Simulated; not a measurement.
# TiTl2F6 (started from the K2PtCl6 type) (Fm-3m): how robust is the cRPA U?

Wanted: the sensitivity and cost of U and J for TiTl2F6 (started from the K2PtCl6 type) (Fm-3m).

Method: constrained RPA on LDA, plane waves, PAW.

The structure was built from a prototype and need not be the compound's stable phase.

**1. The starting structure**

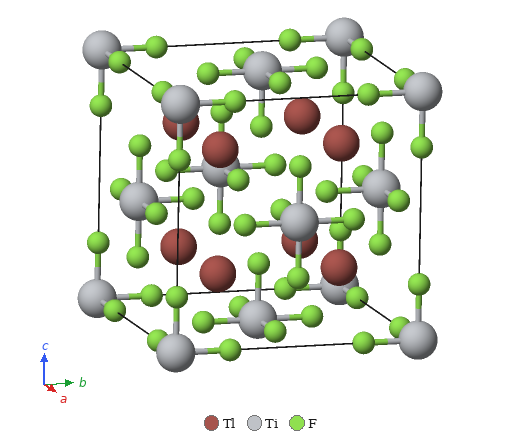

Start, viewed slightly off an axis; thallium brown, titanium light grey, fluorine green. This picture shows the conventional cell, with its axes. Some periodic images of atoms are drawn too.

The structure was relaxed with LDA. The structure type comes from a generator and need not be one that this composition takes. The structure was generated from a model, not taken from a measurement. The runs that relaxed it are not among those shown. The program's search for lower electronic states was switched off, so nothing shows that the state found is the lowest. Spin-orbit coupling is left out unless a step names it. The default PAW set here is soft_2. Its files were made with PBE.

**2. Base: Ti t2g, bands c1 to c3, 4×4×4 mesh, medium accuracy**

Constrained RPA screens the interaction with every transition except those inside the target bands, which a later many-body model would treat itself.

File input.yaml:

```yaml
crystal:
  lattice:
    - [4.13965404, 0.0, 4.13965404]
    - [4.13965404, 4.13965404, 0.0]
    - [0.0, 4.13965404, 4.13965404]
  atoms:
    - { symbol: Tl, position: [0.25, 0.25, 0.25] }
    - { symbol: Tl, position: [0.75, 0.75, 0.75] }
    - { symbol: Ti, position: [0.0, 0.0, 0.0] }
    - { symbol: F, position: [0.2241743463, 0.2241743463, 0.7758256537] }
    - { symbol: F, position: [0.7758256537, 0.7758256537, 0.2241743463] }
    - { symbol: F, position: [0.2241743463, 0.7758256537, 0.2241743463] }
    - { symbol: F, position: [0.7758256537, 0.2241743463, 0.7758256537] }
    - { symbol: F, position: [0.7758256537, 0.2241743463, 0.2241743463] }
    - { symbol: F, position: [0.2241743463, 0.7758256537, 0.7758256537] }
kpoints:
  mp_grid: { grid: [8, 8, 8] }
hamiltonian:
  xc: lda
scf:
  occupations: { method: gaussian, width: 0.08 }
  n_extra_bands: 19
  max_iter: 150
  lower_state_search: "off"
output:
  crpa:
    kmesh: [4, 4, 4]
    target_bands: [c1, c3]
    projections: [{ species: Ti, l: d, shell: 3, orbitals: [dxz, dyz, dxy] }]
  local_orbitals:
    kmesh: [8, 8, 8]
    orbitals: [{ species: Ti, l: d, shell: 3, orbitals: [dxz, dyz, dxy] }]
    window: { bands: [c1, c3] }
    seedname: lo
```

Command:

```console
$ dft run input.yaml --threads 4 --pin off --max-ram 14745MiB --backend cpu --events-out ev --progress --plain --runs-dir out
```

Numbers of over 12 decimals in the logs are rounded to 6 here.

What it wrote:

```text
scf.n_extra_bands = 19 over 40 filled bands (N_el = 80.0): the run solves 59 bands
Engine: dft, aarch64-unknown-linux-gnu
Pseudopotentials: kind: paw
Pseudopotential: Tl, paw, valence charge 13, recommended cutoff 420 eV (normal), Tl.paw
Pseudopotential: Ti, paw, valence charge 12, recommended cutoff 420 eV (normal), Ti.paw
Pseudopotential: F, paw, valence charge 7, recommended cutoff 420 eV (normal), F.paw
Functional definition: SPW92
  exchange = slater_x
  correlation = pw_c
Crystal: 9 atoms, lattice volume = 141.880 Å³
Basis set: ecut = 420 eV, 2733 PW (Γ)
Bands: 59, of which v1, the nominal top of the filled ones, is band 40 counted from 1 (39 counted from 0)
Symmetry: 48 space group operations
Space group: Fm-3m (ITA 225), of the structure as read, at distance tolerance 5.2e-5 Å
k-points: 29 of 512
Non-local potential: Tl, projectors of the file, l = 0: 2, l = 1: 2, l = 2: 2, l = 3: 1
Non-local potential: Ti, projectors of the file, l = 0: 3, l = 1: 2, l = 2: 3, l = 3: 1
Non-local potential: F, projectors of the file, l = 0: 2, l = 1: 2, l = 2: 1
PAW form: soft (Blöchl's): semilocal exchange-correlation on the pseudo side does not see the compensation charge
PAW frozen core: Tl, regenerated for the run's functional, and the local potential with it (the file was generated under x = pbe(κ = 0.804, μ = 0.219515), c = pbe(β = 0.066725))
PAW frozen core: Ti, regenerated for the run's functional, and the local potential with it (the file was generated under x = pbe(κ = 0.804, μ = 0.219515), c = pbe(β = 0.066725))
PAW frozen core: F, regenerated for the run's functional, and the local potential with it (the file was generated under x = pbe(κ = 0.804, μ = 0.219515), c = pbe(β = 0.066725))
PAW one-centre angular grid: Tl, 590 points (default); XC on 64 Gauss nodes
PAW one-centre angular grid: Ti, 590 points (default); XC on 64 Gauss nodes
PAW one-centre angular grid: F, 110 points (default); XC on 64 Gauss nodes
Initial density: superposition of atomic densities (neutral atoms: chi_scale 0, normalization atom), corrected by the library's trained network
Initial wavefunctions: pseudopotential atomic-orbital guess
Functional: x = slater, c = lda
SCF iter   1: F=—  HF=-29513.650151 eV  |F-HF|=—  |Δ(HF+E_count)|=         —  Δρ=1.92e-2  dr2=4.04e-1  ethr=1.77e-3  ⟨swp⟩=5.4  Hψ=7124  notcnv=0  defer=161
preconditioner: auto → Resta (q_TF=auto, 2.480 Å⁻¹)  ε∞=3.6  [insulator: Δε(μ)=3.455 eV  Ē_g=16.559 eV  σ=0.080 eV  W_gap=1.00  n_scr=26 (ndim 8)  ℏωp=26.5 eV  f_vac=0.094  D(μ)=0.00/eV (n_scr^D=0)  ε∞_Penn≈3.6]
SCF iter   2: F=—  HF=-29513.559421 eV  |F-HF|=—  |Δ(HF+E_count)|=   9.07e-2  Δρ=8.59e-3  dr2=7.93e-2  ethr=5.05e-4  ⟨swp⟩=2.0  Hψ=2678  notcnv=0  defer=373
[...]
SCF iter   7: F=—  HF=-29513.540310 eV  |F-HF|=—  |Δ(HF+E_count)|=   2.10e-7  Δρ=7.55e-6  dr2=1.48e-7  ethr=3.44e-9  ⟨swp⟩=2.1  Hψ=1943  notcnv=0  defer=373
SCF iter   8: F=-29513.540310 eV  HF=-29513.540310 eV  |F-HF|=2.91e-9  |Δ(HF+E_count)|=   9.73e-8  Δρ=2.23e-6  dr2=5.44e-9  ethr=1.25e-10  ⟨swp⟩=10.4  Hψ=6983  notcnv=0
SCF 1 converged in 8 iterations: F = -29513.540310 eV  dr2 = 5.44e-9
[...]
NSCF: frozen V_eff on 32 k-points
NSCF: frozen V_eff on 8 k-points
[...]
cRPA screening: q 1/64
cRPA screening: q 2/64
cRPA screening: q 10/64 (q-point 3)
cRPA screening: q 14/64 (q-point 6)
cRPA screening: q 20/64 (q-point 7)
cRPA screening: q 44/64 (q-point 8)
cRPA screening: q 56/64 (q-point 11)
cRPA screening: q 59/64 (q-point 28)
SCF converged after 8 iterations
Free energy (F): -29513.540310 eV
Harris-Foulkes:  -29513.540310 eV  (|F-HF|=2.91e-9)
Internal energy: -29513.540310 eV  (E = F + TS)
E sigma→0 (E₀):  -29513.540310 eV
Fermi energy:    5.552535 eV
--- Per-component energies (eV) ---
  E_band       = -527.530463
  E_kinetic    = 2164.075587
  E_local      = -7081.872044  (includes V_loc(G=0)·N_el)
  E_nonlocal   = 1103.728429
  E_hartree    = 2704.614671
  E_xc         = -1023.176583
  E_vxc        = -1013.862603  (∫ρ·V_xc dr)
  E_paw        = -21850.725898  (= ΣΔE_a)
  E_vpaw       = -1108.839854  (= ΣTr[D̂ρ^β])
  E_aug_tail   = 0.012164  (compensation charges beyond the density's cutoff)
  E_ewald      = -5530.918974
  E_core_change = 0.722339  (= ΣΔE_core)
  E_smearing   = -0.000000  (= −TS)
  E_closure    = -0.000000  (closes the sum)
  Σ components = -29513.540310   (vs F -29513.540310, Δ=0.00e0)
--- Band table (eV; the first three rows and the last of 29) ---
  k-point 0: bands = [... 36 lower, 2.1166, 2.1166, 2.1166, 2.3388, 7.3244, 7.3244, 7.3244, 10.5527, ... 15 higher]
  k-point 1: bands = [... 36 lower, 2.0993, 2.0993, 2.1014, 2.4870, 7.3385, 7.3450, 7.3450, 10.5222, ... 15 higher]
  k-point 2: bands = [... 36 lower, 2.0517, 2.0619, 2.4719, 2.8901, 7.3794, 7.3957, 7.3957, 10.2568, ... 15 higher]
  k-point 28: bands = [... 36 lower, 2.0045, 2.0045, 3.6325, 3.6325, 7.5137, 7.5137, 7.5566, 8.8129, ... 15 higher]
--- cRPA (band scheme, projected local orbitals): target bands 41..43 (1-based), 3 Wannier function(s), 4×4×4 mesh, 86 bands' worth read of 91 solved, ecut_chi 136.0 eV, v(q+G=0) probe_charge, pair densities all_electron ---
  bands read: the sum over 86 bands ends inside a degenerate multiplet in 13 slots, whose members it reads at an even weight; the widest, k=0: bands 85 to 87 (counted from 1) at 2/3 each
  χ-basis size per q: N_G = 492..531
  window electrons = 0.0000, filled by tetrahedron_uncorrected; constrained ε̄⁻¹(q = 0, 0) head = 0.328774; min gauge Gram eig = 0.7737
  Kanamori averages over each shell's own Wannier functions (sites counted from 0, functions from 1):
    Site 2, 3D, 3 of 5 d orbitals (Wannier functions 1, 2, 3; wannier90's mr 2, 3, 5):
      screened: U = 5.3020 eV, U' = 4.3715 eV, J = 0.4463 eV
      screened, to within: U = 1.2e-2 eV, U' = 1.2e-2 eV, J = 7.6e-4 eV
      bare: V = 16.5224 eV, V' = 15.2838 eV, J = 0.5877 eV
  Hermiticity witness max|P − P†| over intra, direct and exchange elements: 1.60e-14 eV (screened), 1.70e-25 eV (bare)
  Reality witness max|Im| over intra, direct and exchange elements: 1.93e-20 eV (screened), 6.57e-20 eV (bare)
```

Wall time 94 s (4 threads of Arm Neoverse V1, shared host); peak memory 1.1 GiB; 6.1 min of CPU time.

Numbers from this step:

* U: 5.302 eV
* U prime (inter-orbital): 4.371 eV
* J: 0.4463 eV
* bare V: 16.52 eV
* bare J: 0.5877 eV
* stated bound on U: 0.01159 eV
* U over bare V: 0.3209
* electrons in the window: 0
* head of the constrained inverse dielectric matrix: 0.3288
* least eigenvalue of the projection's overlap: 0.7737
* target functions: 3
* bands in the sums: 86
* r.m.s. miss of the model bands: 1.95e-5 eV
* width of the target bands: 0.2324 eV
* weight of the projected orbitals in the window: 0.8031

On the Ti t2g shell, screening brings the on-site interaction from 16.5 eV down to U = 5.30 eV.

**3. Changed: 2×2×2 mesh**

input.yaml: that of step 2 with these lines changed.

```diff
@@ -26,9 +26,4 @@
   crpa:
-    kmesh: [4, 4, 4]
+    kmesh: [2, 2, 2]
     target_bands: [c1, c3]
     projections: [{ species: Ti, l: d, shell: 3, orbitals: [dxz, dyz, dxy] }]
-  local_orbitals:
-    kmesh: [8, 8, 8]
-    orbitals: [{ species: Ti, l: d, shell: 3, orbitals: [dxz, dyz, dxy] }]
-    window: { bands: [c1, c3] }
-    seedname: lo
```

What it wrote:

```text
[...]
Crystal: 9 atoms, lattice volume = 141.880 Å³
Basis set: ecut = 420 eV, 2733 PW (Γ)
Bands: 59, of which v1, the nominal top of the filled ones, is band 40 counted from 1 (39 counted from 0)
Symmetry: 48 space group operations
[...]
k-points: 29 of 512
[...]
SCF iter   1: F=—  HF=-29513.650151 eV  |F-HF|=—  |Δ(HF+E_count)|=         —  Δρ=1.92e-2  dr2=4.04e-1  ethr=1.77e-3  ⟨swp⟩=5.4  Hψ=7124  notcnv=0  defer=161
[...]
SCF iter   8: F=-29513.540310 eV  HF=-29513.540310 eV  |F-HF|=2.91e-9  |Δ(HF+E_count)|=   9.73e-8  Δρ=2.23e-6  dr2=5.44e-9  ethr=1.25e-10  ⟨swp⟩=10.4  Hψ=6983  notcnv=0
SCF 1 converged in 8 iterations: F = -29513.540310 eV  dr2 = 5.44e-9
[...]
NSCF: frozen V_eff on 3 k-points
[...]
cRPA screening: q 1/8
cRPA screening: q 2/8
cRPA screening: q 6/8 (q-point 4)
SCF converged after 8 iterations
Free energy (F): -29513.540310 eV
[...]
Internal energy: -29513.540310 eV  (E = F + TS)
E sigma→0 (E₀):  -29513.540310 eV
Fermi energy:    5.552535 eV
[...]
--- Band table (eV; the first three rows and the last of 29) ---
  k-point 0: bands = [... 36 lower, 2.1166, 2.1166, 2.1166, 2.3388, 7.3244, 7.3244, 7.3244, 10.5527, ... 15 higher]
  k-point 1: bands = [... 36 lower, 2.0993, 2.0993, 2.1014, 2.4870, 7.3385, 7.3450, 7.3450, 10.5222, ... 15 higher]
  k-point 2: bands = [... 36 lower, 2.0517, 2.0619, 2.4719, 2.8901, 7.3794, 7.3957, 7.3957, 10.2568, ... 15 higher]
  k-point 28: bands = [... 36 lower, 2.0045, 2.0045, 3.6325, 3.6325, 7.5137, 7.5137, 7.5566, 8.8129, ... 15 higher]
[...]
χ-basis size per q: N_G = 492..531
[...]
Site 2, 3D, 3 of 5 d orbitals (Wannier functions 1, 2, 3; wannier90's mr 2, 3, 5):
      screened: U = 5.2726 eV, U' = 4.3416 eV, J = 0.4461 eV
      screened, to within: U = 1.2e-2 eV, U' = 1.2e-2 eV, J = 7.8e-4 eV
      bare: V = 16.6026 eV, V' = 15.3626 eV, J = 0.5877 eV
[...]
```

Run time: 15 s. Hardware: 4 threads; peak memory 0.84 GiB; 55 s of CPU time.

Numbers from this step:

```
U                                                 : 5.273 eV
U prime (inter-orbital)                           : 4.342 eV
J                                                 : 0.4461 eV
bare V                                            : 16.60 eV
bare J                                            : 0.5877 eV
stated bound on U                                 : 0.01178 eV
U over bare V                                     : 0.3176
electrons in the window                           : 0
head of the constrained inverse dielectric matrix : 0.3105
least eigenvalue of the projection's overlap      : 0.7737
target functions                                  : 3
bands in the sums                                 : 86
width of the target bands                         : 0.2324 eV
weight of the projected orbitals in the window    : 0.8031
```

On the Ti t2g shell, screening brings the on-site interaction from 16.6 eV down to U = 5.27 eV.

**4. Changed: accuracy high**

input.yaml: that of step 3 with these lines changed.

```diff
@@ -26,4 +26,5 @@
   crpa:
-    kmesh: [2, 2, 2]
+    kmesh: [4, 4, 4]
     target_bands: [c1, c3]
     projections: [{ species: Ti, l: d, shell: 3, orbitals: [dxz, dyz, dxy] }]
+    accuracy: high
```

What it wrote:

```text
[...]
Crystal: 9 atoms, lattice volume = 141.880 Å³
Basis set: ecut = 420 eV, 2733 PW (Γ)
Bands: 59, of which v1, the nominal top of the filled ones, is band 40 counted from 1 (39 counted from 0)
Symmetry: 48 space group operations
[...]
k-points: 29 of 512
[...]
k-point 28: bands = [... 36 lower, 2.0045, 2.0045, 3.6325, 3.6325, 7.5137, 7.5137, 7.5566, 8.8129, ... 15 higher]
[...]
χ-basis size per q: N_G = 492..531
[...]
Site 2, 3D, 3 of 5 d orbitals (Wannier functions 1, 2, 3; wannier90's mr 2, 3, 5):
      screened: U = 5.3029 eV, U' = 4.3724 eV, J = 0.4464 eV
      screened, to within: U = 6.4e-4 eV, U' = 6.4e-4 eV, J = 5.8e-5 eV
      bare: V = 16.5224 eV, V' = 15.2838 eV, J = 0.5877 eV
[...]
[key lines of the parts left out:]
SCF converged after 8 iterations
Free energy (F): -29513.540310 eV
Fermi energy:    5.552535 eV
```

It took 2.6 min on 4 threads; peak memory 1.2 GiB.

This step gave:

| Item | Value |
| --- | --- |
| U | 5.303 eV |
| U prime (inter-orbital) | 4.372 eV |
| J | 0.4464 eV |
| bare V | 16.52 eV |
| bare J | 0.5877 eV |
| stated bound on U | 6.30e-4 eV |
| U over bare V | 0.3210 |
| electrons in the window | 0 |
| head of the constrained inverse dielectric matrix | 0.3287 |
| least eigenvalue of the projection's overlap | 0.7737 |
| target functions | 3 |
| bands in the sums | 86 |
| width of the target bands | 0.2324 eV |
| weight of the projected orbitals in the window | 0.8031 |

On the Ti t2g shell, screening brings the on-site interaction from 16.5 eV down to U = 5.30 eV.

**5. Changed: accuracy low**

input.yaml: that of step 4 with these lines changed.

```diff
@@ -29,2 +29,2 @@
     projections: [{ species: Ti, l: d, shell: 3, orbitals: [dxz, dyz, dxy] }]
-    accuracy: high
+    accuracy: low
```

What it wrote:

```text
[...]
Crystal: 9 atoms, lattice volume = 141.880 Å³
Basis set: ecut = 420 eV, 2733 PW (Γ)
Bands: 59, of which v1, the nominal top of the filled ones, is band 40 counted from 1 (39 counted from 0)
Symmetry: 48 space group operations
[...]
k-points: 29 of 512
[...]
k-point 28: bands = [... 36 lower, 2.0045, 2.0045, 3.6325, 3.6325, 7.5137, 7.5137, 7.5566, 8.8129, ... 15 higher]
[...]
χ-basis size per q: N_G = 492..531
[...]
Site 2, 3D, 3 of 5 d orbitals (Wannier functions 1, 2, 3; wannier90's mr 2, 3, 5):
      screened: U = 5.2712 eV, U' = 4.3448 eV, J = 0.4446 eV
      screened, to within: U = 1.4e-1 eV, U' = 1.4e-1 eV, J = 9.4e-3 eV
      bare: V = 16.5224 eV, V' = 15.2838 eV, J = 0.5877 eV
[...]
[key lines of the parts left out:]
SCF converged after 8 iterations
Free energy (F): -29513.540310 eV
Fermi energy:    5.552535 eV
```

The job ended after 54 s (4 threads; peak memory 1 GiB; 3.4 min of CPU time).

This step gave:

```yaml
u: 5.271 eV
u_prime_inter_orbital: 4.345 eV
j: 0.4446 eV
bare_v: 16.52 eV
bare_j: 0.5877 eV
stated_bound_on_u: 0.1328 eV
u_over_bare_v: 0.3190
electrons_in_the_window: 0
head_of_the_constrained_inverse_dielectric_matrix: 0.3287
least_eigenvalue_of_the_projection_s_overlap: 0.7737
target_functions: 3
bands_in_the_sums: 86
width_of_the_target_bands: 0.2324 eV
weight_of_the_projected_orbitals_in_the_window: 0.8031
```

On the Ti t2g shell, screening brings the on-site interaction from 16.5 eV down to U = 5.27 eV.

(Part 1 of 2 ends here.)

[Paths, hosts, dates, memory and timing lines, banners, echoed tables and standing remarks are left out of the program output.]

[Logs are printed without paths, hosts, clocks, repeated set-up lines and the standing remarks that a program may print on its own settings, such as how far it seeks lower states.]

[Runs of the session that timed out or met a known fault of the program may be left out.]

[Hosts, paths, dates, database ids (printed as entryN), source tags and the programs' standing remarks are cut or masked in the printed files.]
